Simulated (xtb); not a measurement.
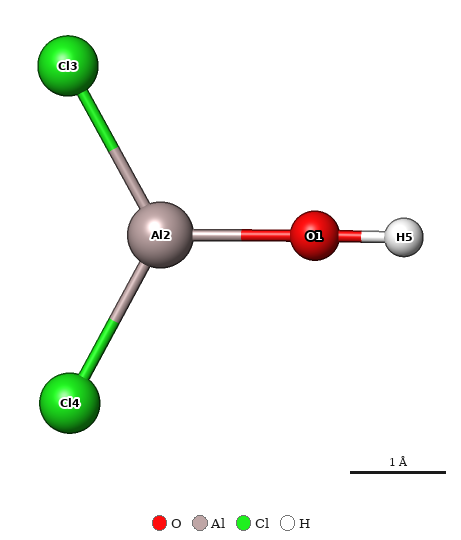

Fig. 1: The structure (ball-and-stick view, seen on its broad side; atoms are numbered from 1 in the order of the input). Sticks mark near contacts. Bond lengths as drawn: Al–Cl 2.03 Å, Al–O 1.64 Å and H–O 0.94 Å.

## Run report: AlHCl₂O, property calculation

- system: AlHCl₂O
- method: GFN2-xTB (xtb 6.7.1 later snapshot)

The geometry comes from this level: GFN2-xTB.

**Input file (struc.tmol)**
```
$coord
      0.173268988367      2.230878381904      0.061472790834  o
     -0.060868078474     -0.857803379751     -0.019804329786  al
      1.998158609657     -2.922877191481      2.470476757246  cl
     -2.404997747027     -2.461595044460     -2.598505702189  cl
      0.294438227478      4.011397233788      0.086341586634  h
$end
```

**File input.inp**
```
$chrg 0
$spin 0
$end
```

Run as:
```bash
xtb --etemp 10000 -I input.inp --gfn2 --fod -- struc.tmol > struc.out
```

**What the program printed**
```
* xtb version 6.7.1
   ID    Z sym.   atoms
    1    8 o      1
    2   13 al     2
    3   17 cl     3, 4
    4    1 h      5

           -------------------------------------------------
          |                Calculation Setup                |
           -------------------------------------------------

          program call               : xtb --etemp 10000 -I input.inp --gfn2 --fod -- struc.tmol
          coordinate file            : struc.tmol
          omp threads                :                     1

           -------------------------------------------------
          |                 G F N 2 - x T B                 |
           -------------------------------------------------

      * Hamiltonian:
        H0-scaling (s, p, d)           1.850000    2.230000    2.230000
        zeta-weighting                 0.500000
      * Dispersion:
        s8                             2.700000
        a1                             0.520000
        a2                             5.000000
        s9                             5.000000
      * Repulsion:
        kExp                           1.500000    1.000000
        rExp                           1.000000
      * Coulomb:
        alpha                          2.000000
        third order                    shell-resolved
        anisotropic                    true
        a3                             3.000000
        a5                             4.000000
        cn-shift                       1.200000
        cn-exp                         4.000000
        max-rad                        5.000000

          ...................................................
          :                      SETUP                      :
          :.................................................:
          :  # basis functions                  35          :
          :  # atomic orbitals                  32          :
          :  # shells                           12          :
          :  # electrons                        24          :
          :  max. iterations                   250          :
          :  Hamiltonian                  GFN2-xTB          :
          :  restarted?                      false          :
          :  GBSA solvation                  false          :
          :  PC potential                    false          :
          :  electronic temp.        10000.0000000     K    :
          :  accuracy                    1.0000000          :
          :  -> integral cutoff          0.2500000E+02      :
          :  -> integral neglect         0.1000000E-07      :
          :  -> SCF convergence          0.1000000E-05 Eh   :
          :  -> wf. convergence          0.1000000E-03 e    :
          :  Broyden damping             0.4000000          :
          :  net charge                          0          :
          :  unpaired electrons                  0          :
          ...................................................

 iter      E             dE          RMSdq      gap      omega  full diag
   1    -14.9842254 -0.149842E+02  0.137E+01    5.41       0.0  T
   2    -15.0139780 -0.297525E-01  0.612E+00    5.05       1.0  T
   3    -15.0220314 -0.805345E-02  0.199E+00    4.57       1.0  T
   4    -15.0242930 -0.226162E-02  0.102E+00    4.73       1.0  T
   5    -15.0243160 -0.230200E-04  0.296E-01    4.68       1.0  T
   6    -15.0243760 -0.599453E-04  0.136E-01    4.72       1.0  T
   7    -15.0243565  0.195211E-04  0.140E-01    4.69       1.0  T
   8    -15.0243619 -0.544565E-05  0.129E-01    4.73       1.0  T
   9    -15.0243847 -0.228010E-04  0.213E-02    4.71       2.1  T
  10    -15.0243851 -0.360492E-06  0.132E-02    4.71       3.4  T
  11    -15.0243857 -0.632515E-06  0.487E-03    4.71       9.2  T
  12    -15.0243857  0.171907E-07  0.322E-03    4.71      13.9  T
  13    -15.0243857 -0.191651E-07  0.592E-04    4.71      75.6  T
  14    -15.0243857 -0.900966E-09  0.546E-05    4.71     819.7  T

   *** convergence criteria satisfied after 14 iterations ***

         #    Occupation            Energy/Eh            Energy/eV
      -------------------------------------------------------------
         1        2.0000           -1.0541958             -28.6861
       ...           ...                  ...                  ...
         6        1.9869           -0.4871112             -13.2550
         7        1.9859           -0.4849239             -13.1955
         8        1.9662           -0.4568085             -12.4304
         9        1.9651           -0.4558512             -12.4043
        10        1.9584           -0.4501610             -12.2495
        11        1.9535           -0.4465697             -12.1518
        12        1.9419           -0.4392835             -11.9535 (HOMO)
        13        0.2476           -0.2662002              -7.2437 (LUMO)
        14        0.0049           -0.1375606              -3.7432
        15        0.0004           -0.0580609              -1.5799
        16        0.0002           -0.0341247              -0.9286
        17        0.0001           -0.0176069              -0.4791
       ...           ...                  ...                  ...
        32                          1.1940005              32.4904
      -------------------------------------------------------------
                  HL-Gap            0.1730833 Eh            4.7098 eV
             Fermi-level           -0.3281717 Eh           -8.9300 eV

 SCC (total)                   0 d,  0 h,  0 min,  0.004 sec
 SCC setup                      ...        0 min,  0.000 sec (  1.238%)
 Dispersion                     ...        0 min,  0.000 sec (  0.453%)
 classical contributions        ...        0 min,  0.000 sec (  0.094%)
 integral evaluation            ...        0 min,  0.001 sec ( 14.228%)
 iterations                     ...        0 min,  0.003 sec ( 62.685%)
 molecular gradient             ...        0 min,  0.001 sec ( 20.088%)
 printout                       ...        0 min,  0.000 sec (  1.002%)

         :::::::::::::::::::::::::::::::::::::::::::::::::::::
         ::                     SUMMARY                     ::
         :::::::::::::::::::::::::::::::::::::::::::::::::::::
         :: total energy             -14.963272236199 Eh    ::
         :: gradient norm              0.017855790637 Eh/a0 ::
         :: HOMO-LUMO gap              4.709835687063 eV    ::
         ::.................................................::
         :: SCC energy               -15.024384056260 Eh    ::
         :: -> isotropic ES            0.061668104035 Eh    ::
         :: -> anisotropic ES          0.001020864600 Eh    ::
         :: -> anisotropic XC         -0.001260253222 Eh    ::
         :: -> dispersion             -0.003088290465 Eh    ::
         :: repulsion energy           0.061111820061 Eh    ::
         :: add. restraining           0.000000000000 Eh    ::
         :: total charge              -0.000000000000 e     ::
         :::::::::::::::::::::::::::::::::::::::::::::::::::::

           -------------------------------------------------
          |                Property Printout                |
           -------------------------------------------------

    * Orbital Energies and Occupations

         #    Occupation            Energy/Eh            Energy/eV
      -------------------------------------------------------------
         1        2.0000           -1.0541958             -28.6861
         2        2.0000           -1.0534155             -28.6649
         3        2.0000           -0.6877300             -18.7141
         4        1.9995           -0.5915534             -16.0970
         5        1.9891           -0.4930410             -13.4163
         6        1.9869           -0.4871112             -13.2550
         7        1.9859           -0.4849239             -13.1955
         8        1.9662           -0.4568085             -12.4304
         9        1.9651           -0.4558512             -12.4043
        10        1.9584           -0.4501610             -12.2495
        11        1.9535           -0.4465697             -12.1518
        12        1.9419           -0.4392835             -11.9535 (HOMO)
        13        0.2476           -0.2662002              -7.2437 (LUMO)
        14        0.0049           -0.1375606              -3.7432
        15        0.0004           -0.0580609              -1.5799
        16        0.0002           -0.0341247              -0.9286
        17        0.0001           -0.0176069              -0.4791
        18        0.0001           -0.0099676              -0.2712
        19        0.0001            0.0071671               0.1950
        20        0.0000            0.0099436               0.2706
        21        0.0000            0.0122744               0.3340
        22        0.0000            0.0122832               0.3342
        23        0.0000            0.0157820               0.4294
       ...           ...                  ...                  ...
        32                          1.1940005              32.4904
      -------------------------------------------------------------
                  HL-Gap            0.1730833 Eh            4.7098 eV
             Fermi-level           -0.3281717 Eh           -8.9300 eV

     #   Z          covCN         q      C6AA      α(0)
     1   8          1.542    -0.457    22.064     6.337
     2  13          2.273     0.358   114.284    23.269
     3  17          0.769    -0.109   102.375    15.477
     4  17          0.769    -0.110   102.400    15.479
     5   1          0.807     0.317     0.671     1.287

 Mol. C6AA /au·bohr⁶  :       1287.729866
 Mol. C8AA /au·bohr⁸  :      65019.993191
 Mol. α(0) /au        :         61.849090

NFOD :     0.5070

 Loewdin FODpop      n(s)   n(p)   n(d)
     1      0.0392   0.006  0.033  0.000
     2      0.2036   0.084  0.014  0.106
     3      0.1286   0.000  0.126  0.002
     4      0.1288   0.000  0.127  0.002
     5      0.0068   0.007  0.000  0.000

Wiberg/Mayer (AO) data.
largest (>0.10) Wiberg bond orders for each atom

 ---------------------------------------------------------------------------
     #   Z sym  total        # sym  WBO       # sym  WBO       # sym  WBO
 ---------------------------------------------------------------------------
     1   8      2.241 --     2      1.322     5      0.855
     2  13      3.685 --     1      1.322     3      1.172     4      1.170
     3  17      1.267 --     2      1.172
     4  17      1.266 --     2      1.170
     5   1      0.887 --     1      0.855
 ---------------------------------------------------------------------------

Topologies differ in total number of bonds
Writing topology from bond orders to xtbtopo.mol

molecular dipole:
                 x           y           z       tot (Debye)
 q only:        0.039       0.534       0.008
   full:        0.049       0.686       0.011       1.748
molecular quadrupole (traceless):
                xx          xy          yy          xz          yz          zz
 q only:       -1.101       0.305       2.728      -1.830       0.207      -1.627
  q+dip:       -1.505       0.386       3.485      -1.627       0.212      -1.981
   full:       -1.011       0.325       2.821      -2.813       0.278      -1.810

 cube_pthr     :   0.050
 cube_step     :   0.400
 cube_boundoffset     :   3.000
 non-zero P (%):   0.794   nmat:       5
 Grid Boundaries (x y z) :
   4.9981586096570005        7.0113972337880002        5.4704767572459998
  -5.4049977470270001       -5.9228771914809997       -5.5985057021889997
 Total # of points       24948
 writing fod.cub
 N    (numint) :  0.226
cpu  time for cube

           -------------------------------------------------
          | TOTAL ENERGY              -14.963272236199 Eh   |
          | GRADIENT NORM               0.017855790637 Eh/α |
          | HOMO-LUMO GAP               4.709835687063 eV   |
           -------------------------------------------------

------------------------------------------------------------------------
------------------------------------------------------------------------
 total:
 *  cpu-time:     0 d,  0 h,  0 min,  0.029 sec
 * ratio c/w:     1.000 speedup
 SCF:
 *  cpu-time:     0 d,  0 h,  0 min,  0.004 sec
 * ratio c/w:     1.000 speedup
```

**Standard error**
```
normal termination of xtb
```

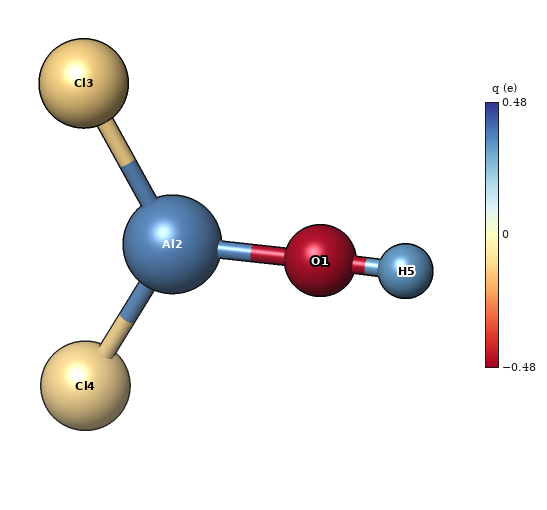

Fig. 2: Mulliken charges, as the colour of each atom (ball-and-stick view, seen at a tilt; atoms are numbered from 1 in the order of the input). By element: O −0.46, Al +0.36, Cl −0.11 and H +0.32 e.

**Key numbers**

```json
{"quantity": "outcome", "value": "converged"}
{"quantity": "electrons treated", "value": "24"}
{"quantity": "total energy", "value": "−14.963272 hartree"}
{"quantity": "dispersion energy", "value": "−0.003088 hartree"}
{"quantity": "basis functions", "value": "35"}
{"quantity": "HOMO", "value": "−11.95 eV"}
{"quantity": "LUMO", "value": "−7.24 eV"}
{"quantity": "dipole moment", "value": "1.75 D"}
{"quantity": "hardware", "value": "1 thread of Arm Neoverse V2, 24 GiB of memory available, shared host"}
{"quantity": "peak memory", "value": "0.074 GiB"}
```

**Notes**

Settings chosen away from the usual ones: method = gfn2-xtb; task = fod; x = {"etemp": 10000}.
